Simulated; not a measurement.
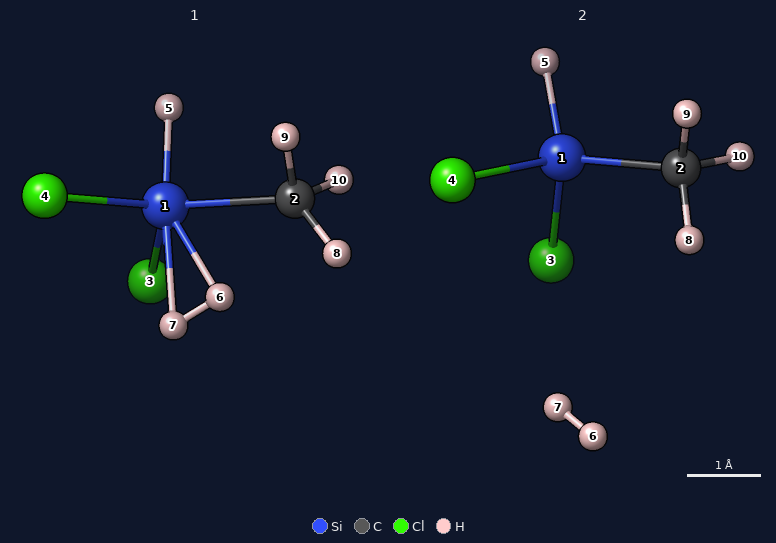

Two geometries of CH$_{6}$Cl$_{2}$Si (started from a transition state, displaced along its imaginary mode), drawn at one scale. One is the start of a relaxation, the other its converged end. Style: ball-and-stick. Shown at a tilt.

Level of theory: RKS PBE0-D4/def2-TZVP. Set-up: force threshold 0.005 eV/Å; at most 200 steps.

**Which one is relaxed?**

Structure 2 is the relaxed one. The atom that moves furthest after the best rigid fit is H6 (2.03 Å). By element the largest moves are H 2.03 Å, Si 0.70 Å, C 0.46 Å, Cl 0.36 Å. Among the contacts that change: Si1–H6 1.690 → 4.214 Å, Si1–H7 1.791 → 3.669 Å, Si1–C2 1.963 → 1.847 Å, Si1–H5 1.439 → 1.477 Å. Bonds break: Si1–H6 (1.69 → 4.21 Å). Among the angles between lasting bonds that change: Si1–C2–H8 130.8° → 110.4°, C2–Si1–H5 93.9° → 113.7°, Si1–C2–H9 100.7° → 110.1°. After 19 accepted moves (21 points after the start) the energy has fallen by 48.8 kcal/mol. Largest force component: 2 eV/Å at the start, 0.0013 eV/Å at the end. The line search rejected the trial steps at points 11, 15 of the run, counted from 0. The forces were under the threshold at step 14 (counted from 0), but the run went on from there.

Run time: the PBE0-D4/def2-TZVP run behind this (10 atoms in its input) took 24 s of wall time on 4 threads of AMD EPYC 9R45. Command: `dft run in.yaml --threads 4 --pin off --events-out ev --progress --plain --max-ram 9574MiB`. The host was shared with other jobs. The program was a development build.
